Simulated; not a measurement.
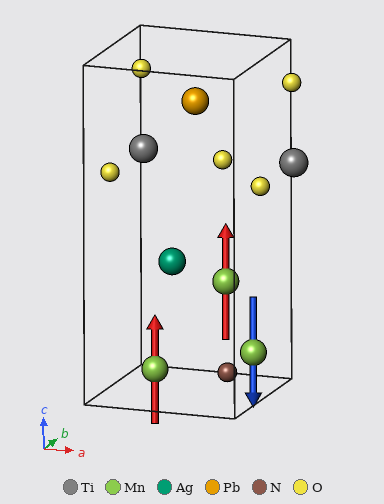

The crystal in a spheres-only representation, seen slightly off an axis. The frame is the simulation cell; atoms at its boundary are shown with their periodic copies. Arrows are the site magnetic moments above 0.25 μB (those induced on non-metal atoms are left out); longer means larger, and red and blue are up and down (without spin-orbit coupling the axis itself is arbitrary).

This is the lowest state found for TiMn$_{3}$AgPbNO$_{3}$. Computed with DFT, PAW plane waves, r2SCAN+U. Settings: a 500 eV plane-wave basis, k-mesh 5×5×2, Fermi-Dirac smearing of 0.011 eV, U_eff = 5.38 eV on Mn d, U_eff = 2.34 eV on Ti d, collinear spins.

Question: Describe the spin arrangement.

Answer: Ferrimagnetic (within this cell). Site moments: 2 Mn +3.7 to +4.4 μB and 1 Mn −3.8 μB. The net spin moment of the whole cell is 4.8 μB, including what lies between the atoms and on sites without an arrow.

The model is a stack of two materials, with the atoms shaken; its atoms and cell weren't optimised. It went into a calculation with the program.

At this level of theory the cell isn't at rest (forces up to 4.3 eV/Å), so its distances can differ from those at equilibrium, the more so the softer the solid, and its magnetic state may change on relaxation.

Run time: the run behind this (10 atoms in its input) took 3 min of wall time on 2 threads (processor not recorded). The program was a development build.
